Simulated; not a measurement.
Cl4FHSn

```xyz
7

Sn   -0.5389   -0.0380   -0.1642
Cl    1.6405   -1.0814    0.9446
Cl   -0.4927   -1.6789   -1.7552
Cl   -1.6742   -0.3965    1.7878
Cl   -1.7412    1.6441   -1.1697
H     1.7061    0.3290    0.4431
F     1.1003    1.2215   -0.0864
```

A transition-state structure; geometry: PBE0-D4/def2-TZVP; core potentials replace the inner electrons of Sn.

Method: RKS PBE0-D4/def2-TZVPP.

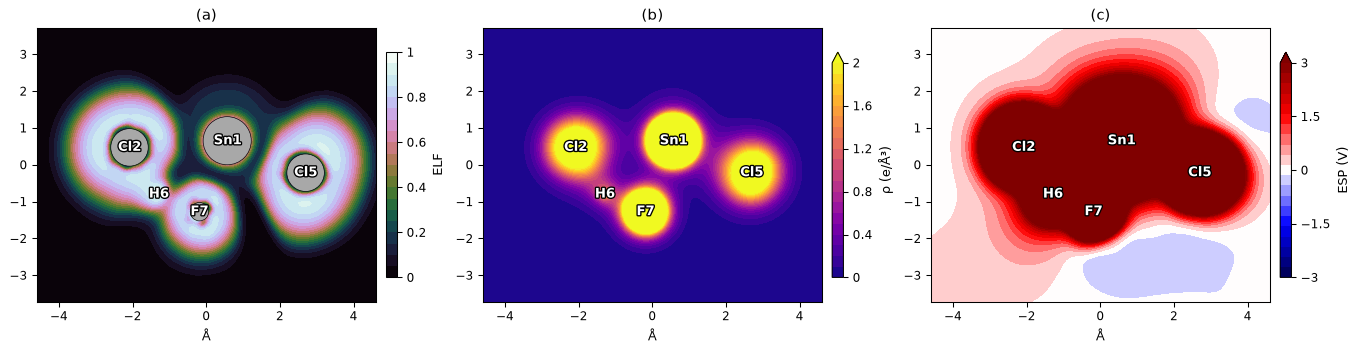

Figure 1. (a) electron localisation function; (b) electron density; (c) molecular electrostatic potential on the plane of atoms Cl2, Sn1 and Cl5. Grey discs cover the atomic cores in the ELF map.

### What does the map show?

The plane passes through Sn, Cl, H and F nuclei. Sn–F (2.07 Å): the density is about 0.58 e/Å³ at the midpoint; the ELF is about 0.15 at the midpoint. Sn–Cl (2.30 Å): the density is about 0.66 e/Å³ at the midpoint; the ELF peaks at about 0.80 in the valence shell of Cl, 0.8 Å from its nucleus, and drops to about 0.20 between the two atoms. Cl–H (1.50 Å): ρ at the midpoint is about 1.5 e/Å³; the ELF climbs to about 0.95 towards the hydrogen, as it does in any bond to H. The ELF also peaks beside F7, Cl5 and Cl2, away from the bonds: lone-pair regions. In this plane, outside the dense part of the molecule, the potential is most negative (−0.4 V) near F7.

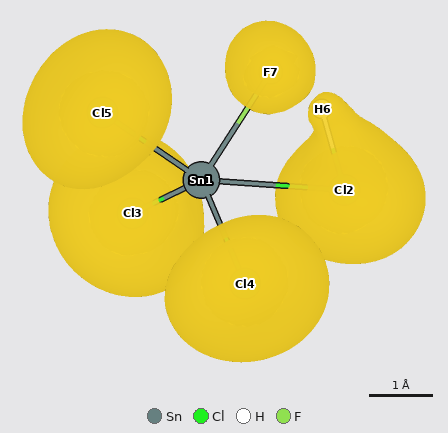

Figure 2. Isosurface of the electron localisation function at 0.75 (yellow), seen at a tilt. Only the valence region is drawn (cores and ρ < 0.01 e/Å³ removed).

### Describe the localisation domains.

At this value the surface marks out three regions wrapped around Cl (the valence shell of each), one region wrapped around F (its valence shell) and one joined region spread over several atoms (Cl, H), in which their bonds and any lone pairs are merged.


 Sn–Cl (2.29 Å): the ELF peaks at about 0.80 in the valence shell of Cl, 0.8 Å from its nucleus, and drops to about 0.20 between the two atoms.

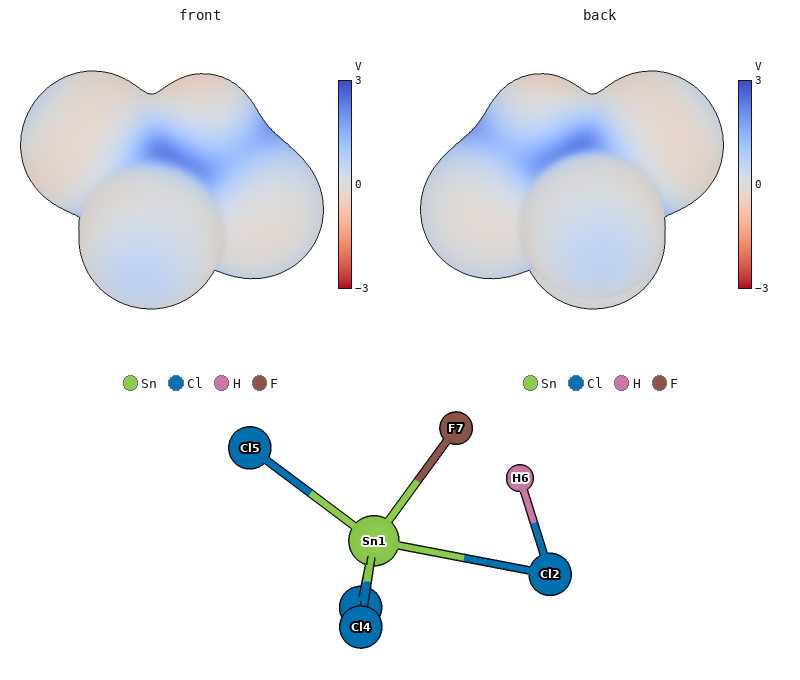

Figure 3. The molecular electrostatic potential painted on the density surface at 0.002 e/bohr³, seen from the front and from behind; the colour scale runs from red (negative) to blue (positive). The bare structure is drawn below in the same view.

### Where is the surface potential most negative and most positive?

The most negative region (about −0.4 V) lies over F7, the most positive (about +2.1 V) over Sn1. Cl3 shows a σ-hole: about +0.6 V at the tip opposite its bond, against about 0.0 V on its flanks. Cl4 shows a σ-hole: about +0.6 V at the tip opposite its bond, against about 0.0 V on its flanks. Cl5 shows a σ-hole: about +0.4 V at the tip opposite its bond, against about −0.2 V on its flanks.

Cost: the PBE0-D4/def2-TZVPP run behind this (7 atoms in its input) took 6 s on 8 threads of Intel Xeon at 2.5 GHz. The command was `dft run in.yaml --threads 8 --pin off --events-out ev --progress --plain --max-ram 19148MiB`. The host was shared, and the program was a development build.
